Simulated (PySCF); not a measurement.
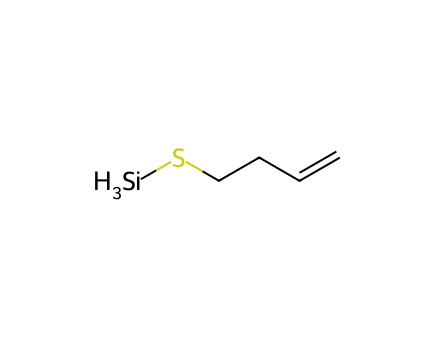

Structural formula above. Computed geometry: PBE0-D3(BJ)/def2-SVP optimisation. No frequency run is at hand to confirm it as a minimum.

Describe the 3D structure.

Formula C4H10SSi. Its SMILES string is `C=CCCS[SiH3]`. It has no ring. Among its groups: alkene, Si–H bond. The point group is C1. Coordination: 2 C trigonal planar; 2 C tetrahedral; 1 S bent; 1 Si tetrahedral.

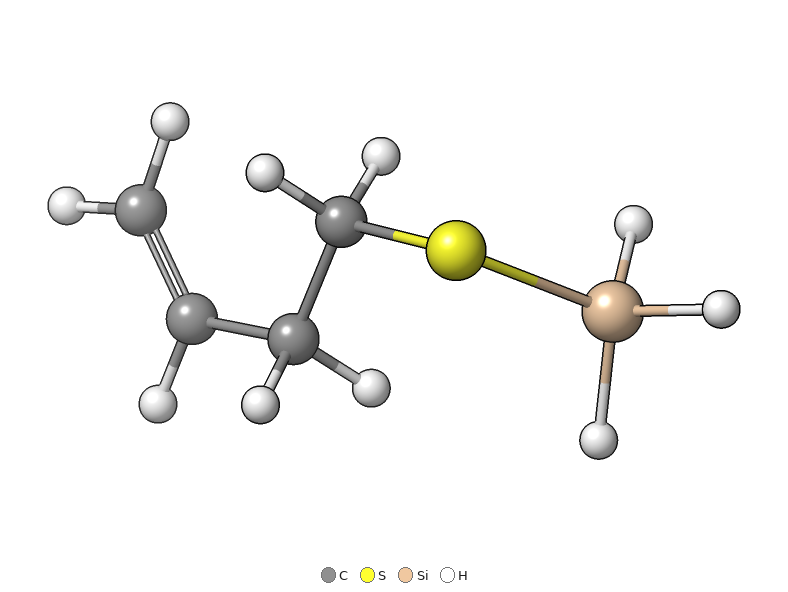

The PBE0-D3(BJ)/def2-SVP geometry optimisation behind this (16 atoms in its input) took 33 s of wall time on one thread (processor not recorded).
